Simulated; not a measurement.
## Electronic structure of BClH2OSi (SMILES B[Si](=O)Cl) in real space

```yaml
atoms:
  - { symbol: B, position_ang: [-0.2965, 1.0062, -0.1604] }
  - { symbol: Si, position_ang: [0.2544, -0.8330, 0.3620] }
  - { symbol: O, position_ang: [0.4632, -1.3577, 1.7663] }
  - { symbol: Cl, position_ang: [0.5011, -1.9291, -1.3367] }
  - { symbol: H, position_ang: [-1.4521, 1.2716, -0.2764] }
  - { symbol: H, position_ang: [0.5300, 1.8419, -0.3548] }
```

Geometry: PBE0-D4/def2-TZVP.

Level of theory: RKS PBE0-D4/def2-TZVPP.

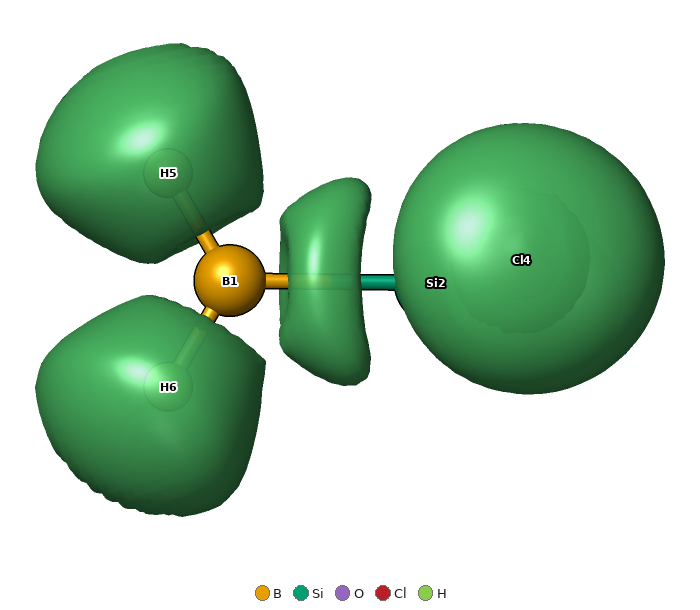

Figure 1. Isosurface of the ELF at 0.75 (green), seen from one side. Only the valence region is drawn (cores and ρ < 0.01 e/Å³ removed).

Identify the bonds, lone pairs and shells in this picture.

The ELF exceeds this value in one region between bonded B–Si atoms (shared pairs), two regions around hydrogen nuclei, one region on Cl in which the atom's valence shell and bonds are merged and one region wrapped around O (its lone pairs, merged into a ring or cap). Along the contacts the grid gives the following. Si–O (1.51 Å): the ELF peaks at about 0.85 between the atoms; a short, strongly polar bond. Si–B (1.99 Å): the ELF peaks at about 1 between the atoms: a covalent bond.

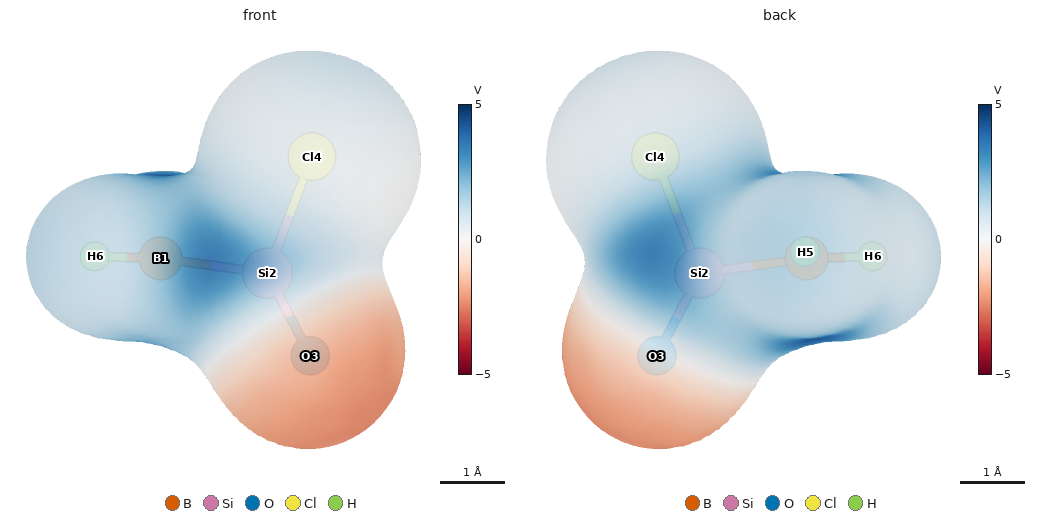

Figure 2. The electrostatic potential painted on the density surface at 0.004 e/bohr³, seen from the front and from behind; the colour scale runs from red (negative) to blue (positive).

Which sites attract a positive test charge, and which a negative one?

A positive charge is drawn to the negative regions and a negative charge to the positive ones. The most negative region (about −2.3 V, or −53 kcal/mol for a unit charge) lies over O3, the most positive (about +4.1 V, or +95 kcal/mol for a unit charge) over B1. Cl4 shows a σ-hole: about +0.9 V, or +21 kcal/mol for a unit charge at the tip opposite its bond, against about +0.3 V, or +7 kcal/mol for a unit charge on its flanks. O3 is a likely acceptor of a hydrogen bond.

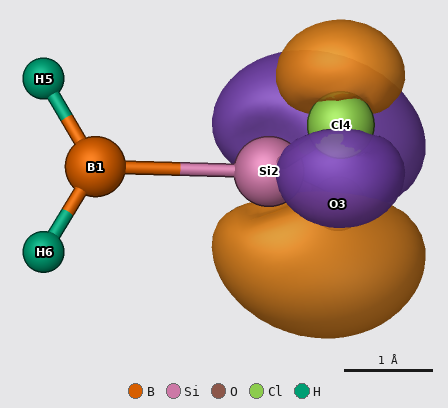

Figure 3. The HOMO−1 at ±0.1 Å⁻³ᐟ² (orange and purple are the two phases), seen from one side.

What is the character of this orbital?

By Hirshfeld shares it lies mainly on O3 (about 70 %), Si2 (about 20 %) and Cl4 (about 10 %). Its energy is −9.00 eV.

Time and hardware: the PBE0-D4/def2-TZVPP run behind this (6 atoms in its input) took 2.2 s (wall time) on 2 threads of Arm Neoverse V2. The command was `dft run in.yaml --threads 2 --pin off --events-out ev --progress --plain --max-ram 4352MiB`. The host was shared with other jobs. The program was a development build.
